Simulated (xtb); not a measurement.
**Geometry relaxation of C3H2F4 (part 1 of 3)**

- system: C3H2F4
- method: GFN2-xTB, ALPB solvent methanol (xtb 6.7.1)

The geometry comes from this level: PBE0-D4/def2-TZVP.

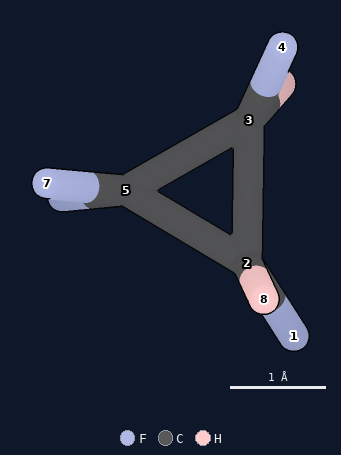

**Figure 1.** The structure as given in the input (stick view, seen at a tilt; atoms are numbered from 1 in the order of the input).

**The input (struc.xyz)**
```
9
start
F     -0.90320    -0.47220     1.70030
C      0.04660    -0.46360     0.74330
C     -0.37130    -0.36640    -0.70270
F      0.25120    -1.13690    -1.61750
C      0.33540     0.76990    -0.04390
F     -0.35410     1.88710     0.18050
F      1.60580     1.03540    -0.34320
H      0.90780    -1.09060     0.95850
H     -1.42970    -0.20890    -0.89250
```

**File xtb.inp**
```
$chrg 0
$spin 0
$end
```

Machine: 1 thread of Intel Xeon @ 2.50GHz (Skylake/Cascade Lake), 160 GiB of memory available, shared host.

Command:
```bash
xtb struc.xyz -o -I xtb.inp --alpb methanol > xtb.out 2> xtb.err
```

**Log**
```
* xtb version 6.7.1
   ID    Z sym.   atoms
    1    9 F      1, 4, 6, 7
    2    6 C      2, 3, 5
    3    1 H      8, 9

           -------------------------------------------------
          |                Calculation Setup                |
           -------------------------------------------------

          program call               : xtb struc.xyz -o -I xtb.inp --alpb methanol
          coordinate file            : struc.xyz
          omp threads                :                     1

           -------------------------------------------------
          |                 G F N 2 - x T B                 |
           -------------------------------------------------

      * Hamiltonian:
        H0-scaling (s, p, d)           1.850000    2.230000    2.230000
        zeta-weighting                 0.500000
      * Dispersion:
        s8                             2.700000
        a1                             0.520000
        a2                             5.000000
        s9                             5.000000
      * Repulsion:
        kExp                           1.500000    1.000000
        rExp                           1.000000
      * Coulomb:
        alpha                          2.000000
        third order                    shell-resolved
        anisotropic                    true
        a3                             3.000000
        a5                             4.000000
        cn-shift                       1.200000
        cn-exp                         4.000000
        max-rad                        5.000000

      * Solvation model:               ALPB
        Solvent                        methanol
        Parameter file                 internal GFN2-xTB/ALPB
        Dielectric constant                3.2700E+01
        Reference state                gsolv [1 M gas/solution]
        Free energy shift                  3.9449E-03 Eh       2.4755E+00 kcal/mol
        Temperature                        2.9815E+02 K
        Density                            7.9200E-01 kg/L
        Solvent mass                       3.2040E+01 g/mol
        Interaction kernel             P16
        Born radius scaling (c1)           1.6600E+00
        Born radii integrator          GBOBC
        Born offset                        0.0000E+00 a0       0.0000E+00 AA
        H-bond correction              true
        Ion screening                  false
        Surface tension                    1.0000E-05 Eh       1.5569E+01 dyn/cm
        Grid points                               230 per atom

          ...................................................
          :                      SETUP                      :
          :.................................................:
          :  # basis functions                  30          :
          :  # atomic orbitals                  30          :
          :  # shells                           16          :
          :  # electrons                        42          :
          :  max. iterations                   250          :
          :  Hamiltonian                  GFN2-xTB          :
          :  restarted?                      false          :
          :  GBSA solvation                   true          :
          :  PC potential                    false          :
          :  electronic temp.          300.0000000     K    :
          :  accuracy                    1.0000000          :
          :  -> integral cutoff          0.2500000E+02      :
          :  -> integral neglect         0.1000000E-07      :
          :  -> SCF convergence          0.1000000E-05 Eh   :
          :  -> wf. convergence          0.1000000E-03 e    :
          :  Broyden damping             0.4000000          :
          :  net charge                          0          :
          :  unpaired electrons                  0          :
          ...................................................

 iter      E             dE          RMSdq      gap      omega  full diag
   1    -26.4271071 -0.264271E+02  0.478E+00    9.62       0.0  T
   2    -26.4499253 -0.228182E-01  0.259E+00    9.29       1.0  T
   3    -26.4502965 -0.371240E-03  0.919E-01    9.37       1.0  T
   4    -26.4511897 -0.893225E-03  0.176E-01    9.44       1.0  T
   5    -26.4512475 -0.577262E-04  0.778E-02    9.44       1.0  T
   6    -26.4512482 -0.765841E-06  0.869E-03    9.44       3.8  T
   7    -26.4512484 -0.123790E-06  0.346E-03    9.44       9.6  T
   8    -26.4512484 -0.628695E-07  0.466E-04    9.44      71.6  T
   9    -26.4512484 -0.843023E-10  0.100E-04    9.44     333.1  T

   *** convergence criteria satisfied after 9 iterations ***

         #    Occupation            Energy/Eh            Energy/eV
      -------------------------------------------------------------
         1        2.0000           -0.8895599             -24.2062
       ...           ...                  ...                  ...
        15        2.0000           -0.5581256             -15.1874
        16        2.0000           -0.5568624             -15.1530
        17        2.0000           -0.5514369             -15.0054
        18        2.0000           -0.5342513             -14.5377
        19        2.0000           -0.5156578             -14.0318
        20        2.0000           -0.4768718             -12.9763
        21        2.0000           -0.4678229             -12.7301 (HOMO)
        22                         -0.1208044              -3.2873 (LUMO)
        23                         -0.0696922              -1.8964
        24                         -0.0090655              -0.2467
        25                          0.0305297               0.8308
        26                          0.0777493               2.1157
       ...                                ...                  ...
        30                          0.2343237               6.3763
      -------------------------------------------------------------
                  HL-Gap            0.3470185 Eh            9.4429 eV
             Fermi-level           -0.2943137 Eh           -8.0087 eV

 SCC (total)                   0 d,  0 h,  0 min,  0.007 sec
 SCC setup                      ...        0 min,  0.000 sec (  4.733%)
 Dispersion                     ...        0 min,  0.000 sec (  0.800%)
 classical contributions        ...        0 min,  0.000 sec (  0.169%)
 integral evaluation            ...        0 min,  0.001 sec ( 14.630%)
 iterations                     ...        0 min,  0.003 sec ( 46.804%)
 molecular gradient             ...        0 min,  0.002 sec ( 31.465%)
 printout                       ...        0 min,  0.000 sec (  1.228%)

         :::::::::::::::::::::::::::::::::::::::::::::::::::::
         ::                     SUMMARY                     ::
         :::::::::::::::::::::::::::::::::::::::::::::::::::::
         :: total energy             -26.324160992457 Eh    ::
         :: total w/o Gsasa/hb       -26.324639157781 Eh    ::
         :: gradient norm              0.023339041056 Eh/a0 ::
         :: HOMO-LUMO gap              9.442854866555 eV    ::
         ::.................................................::
         :: SCC energy               -26.451246571426 Eh    ::
         :: -> isotropic ES            0.050881001919 Eh    ::
         :: -> anisotropic ES          0.002869813032 Eh    ::
         :: -> anisotropic XC         -0.019284952038 Eh    ::
         :: -> dispersion             -0.004149412498 Eh    ::
         :: -> Gsolv                  -0.004614063259 Eh    ::
         ::    -> Gelec               -0.005092228583 Eh    ::
         ::    -> Gsasa               -0.002666637473 Eh    ::
         ::    -> Ghb                 -0.000800117019 Eh    ::
         ::    -> Gshift               0.003944919816 Eh    ::
         :: repulsion energy           0.127085578969 Eh    ::
         :: add. restraining           0.000000000000 Eh    ::
         :: total charge              -0.000000000000 e     ::
         :::::::::::::::::::::::::::::::::::::::::::::::::::::

      -----------------------------------------------------------
     |                   =====================                   |
     |                        A N C O P T                        |
     |                   =====================                   |
     |               Approximate Normal Coordinate               |
     |                Rational Function Optimizer                |
      -----------------------------------------------------------
      -----------------------------------------------------------
     |                   =====================                   |
     |                        A N C O P T                        |
     |                   =====================                   |
     |               Approximate Normal Coordinate               |
     |                Rational Function Optimizer                |
      -----------------------------------------------------------

          ...................................................
          :                      SETUP                      :
          :.................................................:
          :   optimization level            normal          :
          :   max. optcycles                   200          :
          :   ANC micro-cycles                  20          :
          :   degrees of freedom                21          :
          :.................................................:
          :   RF solver                   davidson          :
          :   write xtbopt.log                true          :
          :   linear?                        false          :
          :   energy convergence         0.5000000E-05 Eh   :
          :   grad. convergence          0.1000000E-02 Eh/α :
          :   maxmium RF displ.          1.0000000          :
          :   Hlow (freq-cutoff)         0.1000000E-01      :
          :   Hmax (freq-cutoff)         5.0000000          :
          :   S6 in model hess.         20.0000000          :
          ...................................................

generating ANC from exact Hessian ...
Using Lindh-Hessian (1995)
 Shifting diagonal of input Hessian by    0.0000000000000000
 Lowest  eigenvalues of input Hessian
    0.000000    0.000000    0.000000    0.000000    0.000000    0.000000
    0.043263    0.044444    0.049445    0.053495    0.054239    0.072443
    0.138109    0.200317    0.227737    0.239078    0.281394    0.303745
 Highest eigenvalues
    1.156432    1.369581    1.572512    1.672326    1.933281    2.101733

........................................................................
.............................. CYCLE    1 ..............................
........................................................................

 iter      E             dE          RMSdq      gap      omega  full diag
   1    -26.4512484 -0.264512E+02  0.154E-05    9.44       0.0  T
   2    -26.4512484 -0.603961E-12  0.796E-06    9.44    4187.2  T
   3    -26.4512484 -0.106581E-13  0.310E-06    9.44   10765.7  T
     SCC iter.                  ...        0 min,  0.001 sec
     gradient                   ...        0 min,  0.002 sec
 * total energy  :   -26.3241610 Eh     change       -0.2725642E-10 Eh
   gradient norm :     0.0233398 Eh/α   predicted     0.0000000E+00 (-100.00%)
   displ. norm   :     0.0803778 α      lambda       -0.1303200E-02
   maximum displ.:     0.0683253 α      in ANC's #7, #8, #15, ...

........................................................................
.............................. CYCLE    2 ..............................
........................................................................

 iter      E             dE          RMSdq      gap      omega  full diag
   1    -26.4484622 -0.264485E+02  0.145E-01    9.29       0.0  T
   2    -26.4484779 -0.157128E-04  0.889E-02    9.29       1.0  T
   3    -26.4484777  0.194170E-06  0.340E-02    9.29       1.0  T
   4    -26.4484803 -0.263156E-05  0.239E-03    9.28      14.0  T
   5    -26.4484803 -0.339845E-08  0.613E-04    9.28      54.4  T
   6    -26.4484803 -0.881286E-10  0.252E-04    9.28     132.0  T
     SCC iter.                  ...        0 min,  0.002 sec
     gradient                   ...        0 min,  0.002 sec
 * total energy  :   -26.3250842 Eh     change       -0.9231775E-03 Eh
   gradient norm :     0.0116625 Eh/α   predicted    -0.6558125E-03 ( -28.96%)
   displ. norm   :     0.0705734 α      lambda       -0.4945230E-03
   maximum displ.:     0.0551581 α      in ANC's #7, #2, #8, ...

........................................................................
.............................. CYCLE    3 ..............................
........................................................................

 iter      E             dE          RMSdq      gap      omega  full diag
   1    -26.4467833 -0.264468E+02  0.119E-01    9.21       0.0  T
   2    -26.4467912 -0.787894E-05  0.733E-02    9.20       1.0  T
   3    -26.4467906  0.660004E-06  0.247E-02    9.20       1.4  T
   4    -26.4467925 -0.192186E-05  0.226E-03    9.20      14.7  T
   5    -26.4467925 -0.266904E-08  0.926E-04    9.20      36.0  T
   6    -26.4467925 -0.222972E-09  0.198E-04    9.20     168.4  T
     SCC iter.                  ...        0 min,  0.002 sec
     gradient                   ...        0 min,  0.002 sec
 * total energy  :   -26.3253661 Eh     change       -0.2818855E-03 Eh
   gradient norm :     0.0052475 Eh/α   predicted    -0.2484946E-03 ( -11.85%)
   displ. norm   :     0.0274698 α      lambda       -0.4856321E-04
   maximum displ.:     0.0194908 α      in ANC's #2, #3, #7, ...

........................................................................
.............................. CYCLE    4 ..............................
........................................................................

 iter      E             dE          RMSdq      gap      omega  full diag
   1    -26.4469292 -0.264469E+02  0.313E-02    9.22       0.0  T
   2    -26.4469294 -0.187137E-06  0.189E-02    9.21       1.8  T
   3    -26.4469294 -0.143060E-07  0.167E-03    9.21      20.0  T
   4    -26.4469294 -0.173098E-08  0.650E-04    9.21      51.2  T
   5    -26.4469294 -0.639879E-10  0.256E-04    9.21     130.1  T
     SCC iter.                  ...        0 min,  0.002 sec
     gradient                   ...        0 min,  0.002 sec
 * total energy  :   -26.3254019 Eh     change       -0.3587428E-04 Eh
   gradient norm :     0.0029420 Eh/α   predicted    -0.2430114E-04 ( -32.26%)
   displ. norm   :     0.0339123 α      lambda       -0.3559380E-04
   maximum displ.:     0.0253309 α      in ANC's #2, #3, #5, ...

........................................................................
.............................. CYCLE    5 ..............................
........................................................................

 iter      E             dE          RMSdq      gap      omega  full diag
   1    -26.4473836 -0.264474E+02  0.311E-02    9.24       0.0  T
   2    -26.4473841 -0.532896E-06  0.184E-02    9.24       1.8  T
   3    -26.4473841  0.296705E-07  0.649E-03    9.24       5.1  T
   4    -26.4473842 -0.964575E-07  0.877E-04    9.24      38.0  T
   5    -26.4473842 -0.876675E-09  0.427E-04    9.24      78.1  T
     SCC iter.                  ...        0 min,  0.002 sec
     gradient                   ...        0 min,  0.002 sec
 * total energy  :   -26.3254229 Eh     change       -0.2095165E-04 Eh
   gradient norm :     0.0011194 Eh/α   predicted    -0.1781935E-04 ( -14.95%)
   displ. norm   :     0.0154525 α      lambda       -0.4262896E-05
   maximum displ.:     0.0109453 α      in ANC's #2, #3, #5, ...

........................................................................
.............................. CYCLE    6 ..............................
........................................................................

 iter      E             dE          RMSdq      gap      omega  full diag
   1    -26.4475947 -0.264476E+02  0.125E-02    9.25       0.0  T
   2    -26.4475949 -0.270109E-06  0.718E-03    9.25       4.6  T
   3    -26.4475950 -0.302798E-07  0.394E-03    9.25       8.5  T
   4    -26.4475950 -0.131797E-07  0.478E-04    9.25      69.8  T
   5    -26.4475950 -0.191942E-09  0.126E-04    9.25     265.2  T
     SCC iter.                  ...        0 min,  0.002 sec
     gradient                   ...        0 min,  0.002 sec
 * total energy  :   -26.3254262 Eh     change       -0.3344013E-05 Eh
   gradient norm :     0.0010942 Eh/α   predicted    -0.2133121E-05 ( -36.21%)
   displ. norm   :     0.0021917 α      lambda       -0.9011779E-06
   maximum displ.:     0.0012595 α      in ANC's #7, #11, #21, ...

........................................................................
.............................. CYCLE    7 ..............................
........................................................................
```

Timing: the xtb run behind this (9 atoms in its input) needed 0.09 s of wall time on one thread of Intel Xeon Platinum 8259CL (Skylake/Cascade Lake). The machine was shared with other jobs.
